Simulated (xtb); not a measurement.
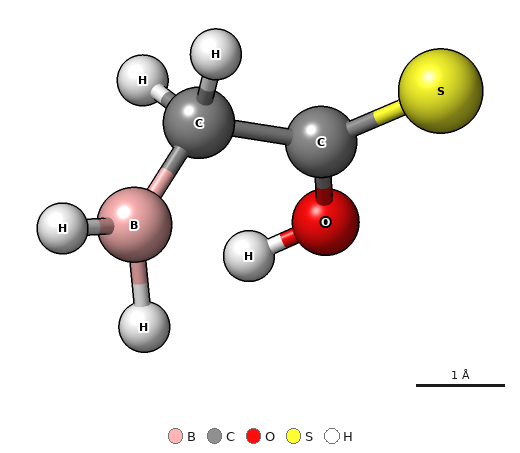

Figure 1. The input geometry (ball-and-stick view, seen at a tilt). Bond lengths as drawn: B–C 1.47 Å, B–H 1.17 to 1.26 Å, C–C 1.55 Å, C–H 1.09 to 1.17 Å, C–O 1.34 Å, C–S 1.63 Å and H–O 0.99 Å.

**C₂H₅BOS: geometry relaxation (part 1 of 3)**

The run: geometry relaxation of C₂H₅BOS. Method and program: GFN2-xTB (xtb 6.7.1 later snapshot).

### Input file (mol.xyz)
```
10

B     -0.342670     0.366760     1.295000
C     -0.693770     0.159730    -0.120240
C      0.451190    -0.072220    -1.142700
O      1.314400    -1.048620    -0.820750
S      0.792170     0.968710    -2.353800
H      0.681510    -0.095220     1.864580
H     -0.946640     0.937850     2.118720
H     -1.280350     1.068090    -0.566090
H     -1.377780    -0.682240    -0.144300
H      1.078010    -1.507480     0.019250
```

### File xtb.inp
```
$chrg 0
$spin 0
$end
```

Machine: 1 thread of Arm Neoverse V1, 24 GiB of memory available, shared host.

Launch command:
```bash
xtb mol.xyz --ohess normal --gfn2 -I xtb.inp > run.log 2> xtb.err
```

### What the program printed
```
* xtb version 6.7.1
   ID    Z sym.   atoms
    1    5 B      1
    2    6 C      2, 3
    3    8 O      4
    4   16 S      5
    5    1 H      6-10

           -------------------------------------------------
          |                Calculation Setup                |
           -------------------------------------------------

          program call               : xtb mol.xyz --ohess normal --gfn2 -I xtb.inp
          coordinate file            : mol.xyz
          omp threads                :                     1

           -------------------------------------------------
          |                 G F N 2 - x T B                 |
           -------------------------------------------------

      * Hamiltonian:
        H0-scaling (s, p, d)           1.850000    2.230000    2.230000
        zeta-weighting                 0.500000
      * Dispersion:
        s8                             2.700000
        a1                             0.520000
        a2                             5.000000
        s9                             5.000000
      * Repulsion:
        kExp                           1.500000    1.000000
        rExp                           1.000000
      * Coulomb:
        alpha                          2.000000
        third order                    shell-resolved
        anisotropic                    true
        a3                             3.000000
        a5                             4.000000
        cn-shift                       1.200000
        cn-exp                         4.000000
        max-rad                        5.000000

          ...................................................
          :                      SETUP                      :
          :.................................................:
          :  # basis functions                  31          :
          :  # atomic orbitals                  30          :
          :  # shells                           16          :
          :  # electrons                        28          :
          :  max. iterations                   250          :
          :  Hamiltonian                  GFN2-xTB          :
          :  restarted?                      false          :
          :  GBSA solvation                  false          :
          :  PC potential                    false          :
          :  electronic temp.          300.0000000     K    :
          :  accuracy                    1.0000000          :
          :  -> integral cutoff          0.2500000E+02      :
          :  -> integral neglect         0.1000000E-07      :
          :  -> SCF convergence          0.1000000E-05 Eh   :
          :  -> wf. convergence          0.1000000E-03 e    :
          :  Broyden damping             0.4000000          :
          :  net charge                          0          :
          :  unpaired electrons                  0          :
          ...................................................

 iter      E             dE          RMSdq      gap      omega  full diag
   1    -15.2645069 -0.152645E+02  0.863E+00    3.52       0.0  T
   2    -15.3985231 -0.134016E+00  0.600E+00    0.85       1.0  T
   3    -15.4304937 -0.319706E-01  0.374E+00    2.69       1.0  T
   4    -15.4551753 -0.246816E-01  0.978E-01    1.89       1.0  T
   5    -15.4595190 -0.434370E-02  0.408E-01    2.10       1.0  T
   6    -15.4598881 -0.369138E-03  0.109E-01    2.03       1.0  T
   7    -15.4599352 -0.470430E-04  0.696E-02    2.03       1.0  T
   8    -15.4599734 -0.381959E-04  0.305E-02    2.03       1.0  T
   9    -15.4599807 -0.734775E-05  0.847E-03    2.04       3.7  T
  10    -15.4599809 -0.195371E-06  0.318E-03    2.04       9.9  T
  11    -15.4599809 -0.122968E-07  0.779E-04    2.03      40.6  T
  12    -15.4599809  0.204412E-09  0.317E-04    2.03      99.9  T

   *** convergence criteria satisfied after 12 iterations ***

         #    Occupation            Energy/Eh            Energy/eV
      -------------------------------------------------------------
         1        2.0000           -0.7451648             -20.2770
       ...           ...                  ...                  ...
         8        2.0000           -0.5202827             -14.1576
         9        2.0000           -0.4958100             -13.4917
        10        2.0000           -0.4845889             -13.1863
        11        2.0000           -0.4638756             -12.6227
        12        2.0000           -0.4401289             -11.9765
        13        2.0000           -0.4067679             -11.0687
        14        2.0000           -0.3598870              -9.7930 (HOMO)
        15                         -0.2851044              -7.7581 (LUMO)
        16                         -0.2786181              -7.5816
        17                         -0.1443983              -3.9293
        18                         -0.0325771              -0.8865
        19                          0.0104454               0.2842
       ...                                ...                  ...
        30                          0.6442386              17.5306
      -------------------------------------------------------------
                  HL-Gap            0.0747826 Eh            2.0349 eV
             Fermi-level           -0.3224957 Eh           -8.7756 eV

 SCC (total)                   0 d,  0 h,  0 min,  0.005 sec
 SCC setup                      ...        0 min,  0.000 sec (  1.592%)
 Dispersion                     ...        0 min,  0.000 sec (  1.107%)
 classical contributions        ...        0 min,  0.000 sec (  0.168%)
 integral evaluation            ...        0 min,  0.001 sec ( 13.090%)
 iterations                     ...        0 min,  0.003 sec ( 58.248%)
 molecular gradient             ...        0 min,  0.001 sec ( 24.174%)
 printout                       ...        0 min,  0.000 sec (  1.313%)

         :::::::::::::::::::::::::::::::::::::::::::::::::::::
         ::                     SUMMARY                     ::
         :::::::::::::::::::::::::::::::::::::::::::::::::::::
         :: total energy             -15.327883827850 Eh    ::
         :: gradient norm              0.134314743040 Eh/a0 ::
         :: HOMO-LUMO gap              2.034937851681 eV    ::
         ::.................................................::
         :: SCC energy               -15.459976483352 Eh    ::
         :: -> isotropic ES            0.044960121428 Eh    ::
         :: -> anisotropic ES          0.002684907363 Eh    ::
         :: -> anisotropic XC          0.003200209263 Eh    ::
         :: -> dispersion             -0.005685310247 Eh    ::
         :: repulsion energy           0.132092655502 Eh    ::
         :: add. restraining           0.000000000000 Eh    ::
         :: total charge              -0.000000000000 e     ::
         :::::::::::::::::::::::::::::::::::::::::::::::::::::

      -----------------------------------------------------------
     |                   =====================                   |
     |                        A N C O P T                        |
     |                   =====================                   |
     |               Approximate Normal Coordinate               |
     |                Rational Function Optimizer                |
      -----------------------------------------------------------

          ...................................................
          :                      SETUP                      :
          :.................................................:
          :   optimization level            normal          :
          :   max. optcycles                   200          :
          :   ANC micro-cycles                  20          :
          :   degrees of freedom                24          :
          :.................................................:
          :   RF solver                   davidson          :
          :   write xtbopt.log                true          :
          :   linear?                        false          :
          :   energy convergence         0.5000000E-05 Eh   :
          :   grad. convergence          0.1000000E-02 Eh/α :
          :   maximum RF displ.          1.0000000          :
          :   Hlow (freq-cutoff)         0.1000000E-01      :
          :   Hmax (freq-cutoff)         5.0000000          :
          :   S6 in model hess.         20.0000000          :
          ...................................................

generating ANC from exact Hessian ...
Using Lindh-Hessian (1995)
 Shifting diagonal of input Hessian by    6.3035789412493057E-003
 Lowest  eigenvalues of input Hessian
    0.000000    0.000000    0.000000    0.000000    0.000000    0.000000
    0.010000    0.012897    0.014592    0.025391    0.036643    0.045274
    0.048242    0.051826    0.057929    0.082669    0.086596    0.116018
 Highest eigenvalues
    0.837168    1.009279    1.222664    1.262822    1.523859    1.881402

........................................................................
.............................. CYCLE    1 ..............................
........................................................................

 iter      E             dE          RMSdq      gap      omega  full diag
   1    -15.4599809 -0.154600E+02  0.158E-04    2.03       0.0  T
   2    -15.4599809 -0.191923E-09  0.877E-05    2.03     360.4  T
   3    -15.4599809 -0.511928E-10  0.370E-05    2.03     855.3  T
     SCC iter.                  ...        0 min,  0.001 sec
     gradient                   ...        0 min,  0.001 sec
 * total energy  :   -15.3278838 Eh     change       -0.1006924E-08 Eh
   gradient norm :     0.1343159 Eh/α   predicted     0.0000000E+00 (-100.00%)
   displ. norm   :     0.3056058 α      lambda       -0.2229154E-01
   maximum displ.:     0.1737211 α      in ANC's #6, #11, #9, ...

........................................................................
.............................. CYCLE    2 ..............................
........................................................................

 iter      E             dE          RMSdq      gap      omega  full diag
   1    -15.4763331 -0.154763E+02  0.755E-01    2.06       0.0  T
   2    -15.4764034 -0.703043E-04  0.429E-01    1.97       1.0  T
   3    -15.4761789  0.224558E-03  0.244E-01    2.01       1.0  T
   4    -15.4764682 -0.289364E-03  0.581E-02    1.97       1.0  T
   5    -15.4764759 -0.767811E-05  0.163E-02    1.96       1.9  T
   6    -15.4764777 -0.176843E-05  0.477E-03    1.97       6.6  T
   7    -15.4764777 -0.343215E-07  0.212E-03    1.97      14.9  T
   8    -15.4764777 -0.124103E-08  0.541E-04    1.97      58.4  T
   9    -15.4764777 -0.429392E-09  0.244E-04    1.97     129.6  T
     SCC iter.                  ...        0 min,  0.002 sec
     gradient                   ...        0 min,  0.001 sec
 * total energy  :   -15.3419176 Eh     change       -0.1403381E-01 Eh
   gradient norm :     0.0530277 Eh/α   predicted    -0.1218673E-01 ( -13.16%)
   displ. norm   :     0.1753857 α      lambda       -0.6216543E-02
   maximum displ.:     0.0726279 α      in ANC's #8, #16, #12, ...

........................................................................
.............................. CYCLE    3 ..............................
........................................................................

 iter      E             dE          RMSdq      gap      omega  full diag
   1    -15.4904374 -0.154904E+02  0.388E-01    1.89       0.0  T
   2    -15.4905245 -0.871399E-04  0.242E-01    1.80       1.0  T
   3    -15.4906075 -0.829348E-04  0.141E-01    1.83       1.0  T
   4    -15.4906480 -0.405892E-04  0.400E-02    1.81       1.0  T
   5    -15.4906529 -0.488967E-05  0.108E-02    1.81       2.9  T
   6    -15.4906534 -0.503666E-06  0.291E-03    1.81      10.9  T
   7    -15.4906535 -0.206278E-07  0.109E-03    1.81      29.1  T
   8    -15.4906535 -0.608050E-09  0.264E-04    1.81     119.8  T
   9    -15.4906535 -0.152243E-09  0.115E-04    1.81     275.3  T
     SCC iter.                  ...        0 min,  0.002 sec
     gradient                   ...        0 min,  0.001 sec
 * total energy  :   -15.3440056 Eh     change       -0.2087928E-02 Eh
   gradient norm :     0.0191755 Eh/α   predicted    -0.3203881E-02 (  53.45%)
   displ. norm   :     0.0832540 α      lambda       -0.9571052E-03
   maximum displ.:     0.0427221 α      in ANC's #3, #12, #6, ...

........................................................................
.............................. CYCLE    4 ..............................
........................................................................

 iter      E             dE          RMSdq      gap      omega  full diag
   1    -15.4863630 -0.154864E+02  0.143E-01    1.81       0.0  T
   2    -15.4863707 -0.772056E-05  0.837E-02    1.82       1.0  T
   3    -15.4863732 -0.253297E-05  0.513E-02    1.81       1.0  T
   4    -15.4863827 -0.945239E-05  0.135E-02    1.82       2.3  T
   5    -15.4863830 -0.294014E-06  0.383E-03    1.82       8.3  T
   6    -15.4863830 -0.204441E-07  0.127E-03    1.82      24.9  T
   7    -15.4863830 -0.537710E-08  0.570E-04    1.82      55.5  T
   8    -15.4863830 -0.886633E-10  0.188E-04    1.82     168.1  T
     SCC iter.                  ...        0 min,  0.002 sec
     gradient                   ...        0 min,  0.001 sec
 * total energy  :   -15.3444849 Eh     change       -0.4793468E-03 Eh
   gradient norm :     0.0045251 Eh/α   predicted    -0.4818692E-03 (   0.53%)
   displ. norm   :     0.0232380 α      lambda       -0.4016005E-04
   maximum displ.:     0.0125576 α      in ANC's #4, #2, #3, ...

........................................................................
.............................. CYCLE    5 ..............................
........................................................................
```

The xtb run behind this (10 atoms in its input) took 0.29 s (wall time) on one thread of Arm Neoverse V1. The machine was shared, so the time is rough.
